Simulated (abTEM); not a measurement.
# Atom columns of BaIrO₃ along [001]: a STEM simulation

BaIrO₃, cubic, space group Pm3̄m (No. 221), a = 4.069 Å. Multislice simulation (abTEM) with 300 keV electrons focused to a probe of 18 mrad half-angle, through 32 Å of crystal along [001], averaged over 2 snapshots of vibrating atoms. The potential is that of free atoms plus the change by bonding from a PBE density from GPAW (a 550 eV cutoff and 5 × 5 × 5 k-points). The annular bright-field detector collects from 9 to 18 mrad. Symbols in the lower left quarter mark the atom columns.

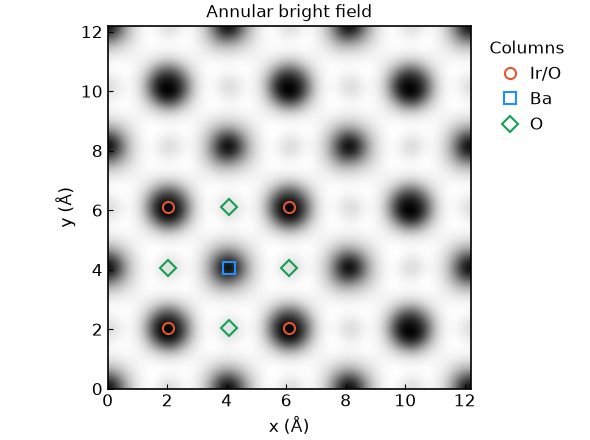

In the annular bright field atoms are dark: the Ir/O column lies about 47 % under the open gap, Ba about 45 % and O about 4 %. In the length of one repeat the Ir/O column holds two atoms and the Ba column one.

The run says nothing on whether this crystal structure is the stable one.

Run time: 19 s on 1 thread of AMD EPYC 9B14 (Zen 4), shared host (abTEM, STEM image, BaIrO3).
